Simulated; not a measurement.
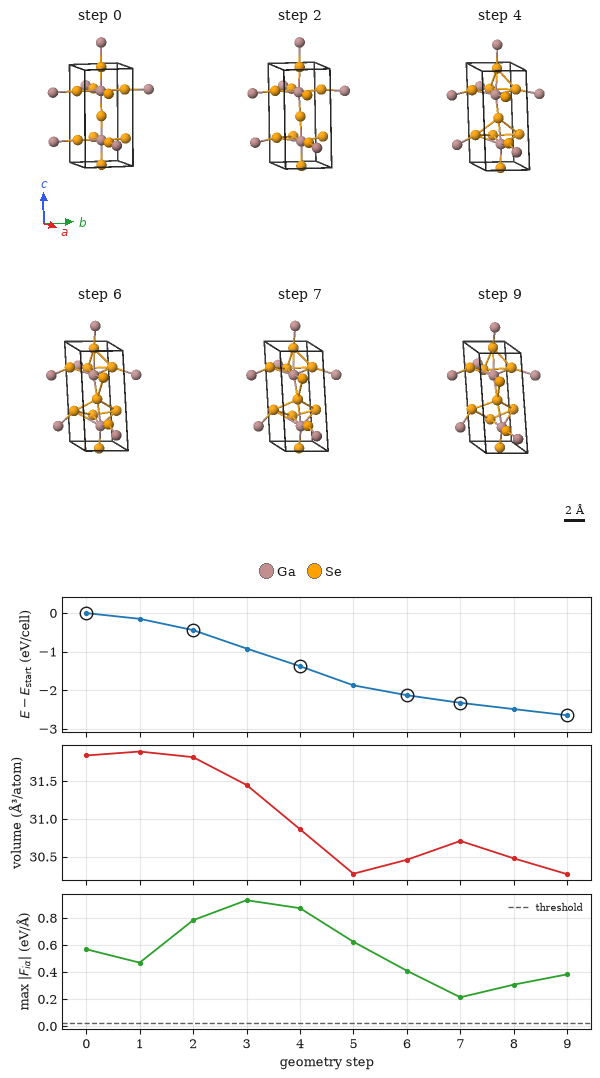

Frames of a relaxation of a crystal of GaSe$_{3}$ (a generated structure, set up in P1) (coarse preliminary run), marked on the history of the run. A ball-and-stick model of the cell of the calculation, seen slightly off an axis.

Theory: DFT PBE, scalar-relativistic, plane waves, PAW. (plane-wave cutoff 420 eV; k-point mesh 4 × 4 × 2; occupations gaussian; smearing width 0.2 eV; no spin polarisation; cell and atoms relaxed; force threshold 0.025 eV/Å; at most 60 steps)

### Describe the path.

The run was cut off at its time limit before the relaxation converged, so the last structure is only a point on the way. After 9 geometry steps the energy has fallen by 2.647 eV per cell of the calculation. Largest force component: 0.57 eV/Å at the start, 0.38 eV/Å at the end. Pressure: 0.50 GPa at the start and −0.92 GPa at the end. A Se atom moves most relative to the cell: 1.46 Å along [−2 −1 2]. By element the largest moves are Se 1.46 Å, Ga 0.79 Å. The volume changes by −4.9 %, with a 4.953 → 5.461 Å (+10.2 %), b 5.136 → 4.485 Å (−12.7 %), c 10.013 → 10.207 Å (+1.9 %), α 90.2° → 93.8°, β 90.8° → 103.7°, γ 90.1° → 91.2°. Among the contacts that change: Ga–Se 2.520 → 3.602 Å, Se–Se 3.595 → 2.646 Å, Se–Se 3.568 → 2.629 Å, Ga–Se 2.440 → 3.207 Å. Bonds break, among them: Ga–Se (2.52 → 3.60 Å). Bond angles that change, for instance: Se–Ga–Se 177.0° → 124.3°, Ga–Se–Ga 177.0° → 124.3°, Se–Ga–Se 92.7° → 130.9°. The space group stays P1 (No. 1). Cost: 9.6 min on 1 thread of Intel(R) Xeon(R) Processor @ 2.50GHz (Skylake/Cascade Lake), with other jobs on the host, peak memory 0.64 GiB. From step 0 to 2: a Se atom moves most (0.33 Å), energy −0.441 eV per cell of the calculation. From step 2 to 4: a Se atom moves most (0.40 Å), volume −3.0 %, energy −0.934 eV per cell of the calculation. From step 4 to 6: Se atoms move most (0.41 Å), volume −1.3 %, energy −0.752 eV per cell of the calculation. From step 6 to 7: a Se atom moves most (0.21 Å), volume +0.8 %, energy −0.197 eV per cell of the calculation. From step 7 to 9: a Se atom moves most (0.40 Å), volume −1.4 %, energy −0.323 eV per cell of the calculation.

```csv
step,"E − E(0), meV/atom","largest force component, eV/Å","pressure, GPa","volume, Å³/atom"
0,0.00,0.5690,0.50,31.840
1,-18.52,0.4701,0.16,31.892
2,-55.08,0.7838,-0.09,31.818
3,-114.68,0.9318,-0.05,31.450
4,-171.88,0.8727,0.58,30.864
5,-233.89,0.6242,1.77,30.275
6,-265.82,0.4103,1.07,30.460
7,-290.47,0.2138,-0.26,30.709
8,-310.76,0.3075,-0.81,30.479
9,-330.84,0.3836,-0.92,30.269
```
